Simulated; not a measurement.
## Electronic structure of C$_{2}$H$_{7}$GaO in real space

The calculation's input:

```
crystal:
  periodic: [false, false, false]
  atoms:
    - symbol: C
      position_ang: [-0.350000, 1.241000, 0.150900]
    - symbol: C
      position_ang: [-0.953100, -0.089400, 0.543000]
    - symbol: O
      position_ang: [-0.214800, -1.221800, 0.168500]
    - symbol: Ga
      position_ang: [1.330300, -1.387400, -0.699400]
    - symbol: H
      position_ang: [-0.996200, 2.056600, 0.485600]
    - symbol: H
      position_ang: [0.634400, 1.384000, 0.605500]
    - symbol: H
      position_ang: [-0.236700, 1.325400, -0.933600]
    - symbol: H
      position_ang: [-1.089200, -0.118800, 1.632300]
    - symbol: H
      position_ang: [-1.955000, -0.177300, 0.102100]
    - symbol: H
      position_ang: [2.110300, -0.126600, -1.189100]
    - symbol: H
      position_ang: [1.720000, -2.885700, -0.865800]
basis:
  gaussian:
    orbitals: Sapporo-DZP.json
    fitting: {mean_field: def2-universal-jkfit}
total_charge: 0
hamiltonian:
  xc: {name: PBE0-DH, parameters: {c: 0.2}}
accuracy: high
output: {forces: true, orbitals: {seedname: orbitals}}
```

Command:

```sh
dft run in.yaml --threads 1 --pin off --max-ram 2610MiB --events-out events.jsonl --progress --plain --runs-dir runs
```

Geometry: PBE0-D4/def2-TZVP.

Level of theory: isolated molecule in a Gaussian basis; Kohn-Sham density functional theory, functional PBE0-DH.

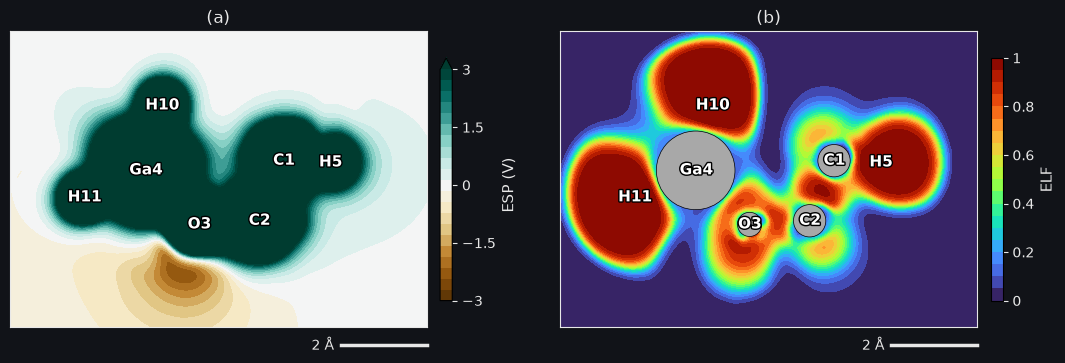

Figure 1. (a) electrostatic potential; (b) electron localisation function on the plane of atoms C2, O3 and Ga4. Grey discs cover the atomic cores in the ELF map.

Question: Interpret the plot.

Answer: The plane passes through C, O, Ga and H nuclei. C–O (1.40 Å): the ELF peaks at about 0.90 between the atoms (a shared but strongly polarised pair). C–C (1.51 Å): the ELF peaks at about 0.95 between the atoms, as expected for a shared electron pair. Ga–O (1.78 Å): the ELF peaks at about 0.85 in the valence shell of O, 0.6 Å from its nucleus, and is about 0.20 at the midpoint. C–H (1.09 Å): the ELF climbs to about 1 towards the hydrogen, as it does in any bond to H; a covalent bond by its length. Ga–H (1.56 Å): the ELF climbs to about 1 towards the hydrogen. The ELF also peaks beside O3, away from the bonds: lone-pair regions. In this plane, outside the dense part of the molecule, the potential is most negative (−2.3 V) near O3.

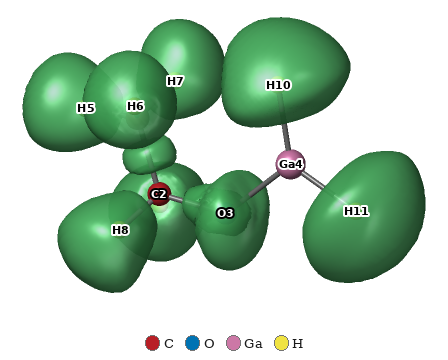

Figure 2. Isosurface of the ELF at 0.75 (green), seen at a tilt. Only the valence region is drawn (cores and ρ < 0.01 e/Å³ removed).

Question: Identify the bonds, lone pairs and shells in this picture.

Answer: At this value the surface marks out one region between bonded C–C atoms (shared pairs), seven regions around hydrogen nuclei and one region on O in which the atom's valence shell and bonds are merged.

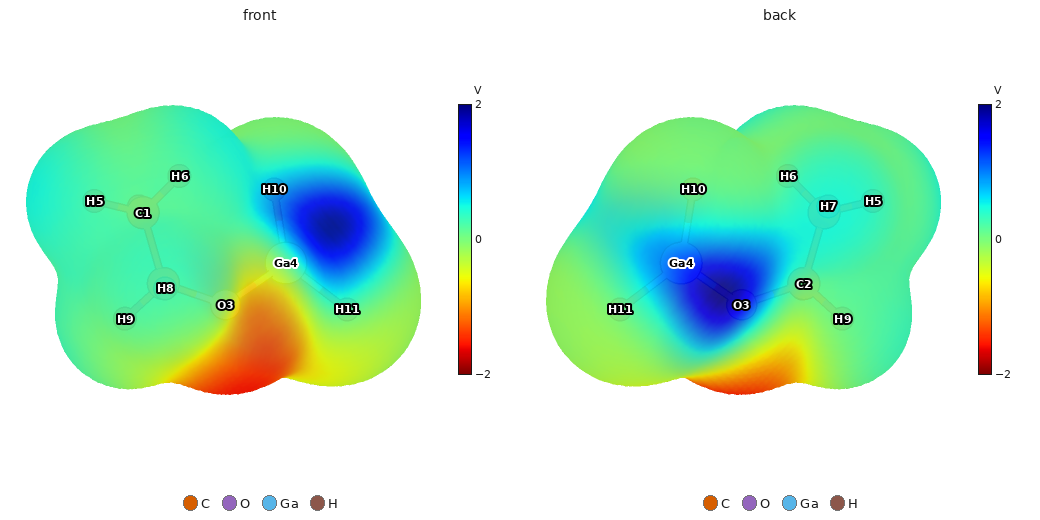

Figure 3. The electrostatic potential painted on the density surface at 0.001 e/bohr³, seen from the front and from behind; the colour scale runs from red (negative) to blue (positive).

Question: Which sites attract a positive test charge, and which a negative one?

Answer: A positive charge is drawn to the negative regions and a negative charge to the positive ones. The most negative region (about −1.5 V, or −35 kcal/mol for a unit charge) lies over O3, the most positive (about +1.9 V, or +44 kcal/mol for a unit charge) over Ga4. O3 is a likely acceptor of a hydrogen bond.

Question: What dipole moment does the calculation give?

Answer: Its dipole moment is 1.24 D.

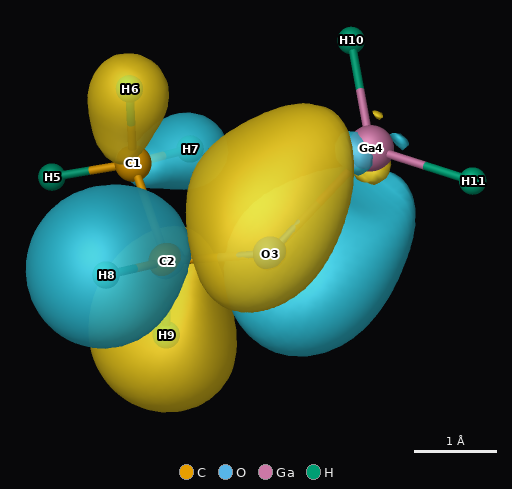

Figure 4. One frontier orbital at ±0.08 Å⁻³ᐟ² (yellow and cyan are the two phases), seen at a tilt.

Question: Which orbital is it: HOMO or LUMO?

Answer: The HOMO, at −8.96 eV. It lies mainly on O3 (about 50 %), C2 (about 15 %), Ga4 (about 10 %), H8 (about 10 %) and H9 (about 10 %).

Time and hardware: the run behind this (11 atoms in its input) took 57 s of wall time on one thread of AMD EPYC 7R43 (Zen 3). The host was shared with other jobs. The program was a development build.
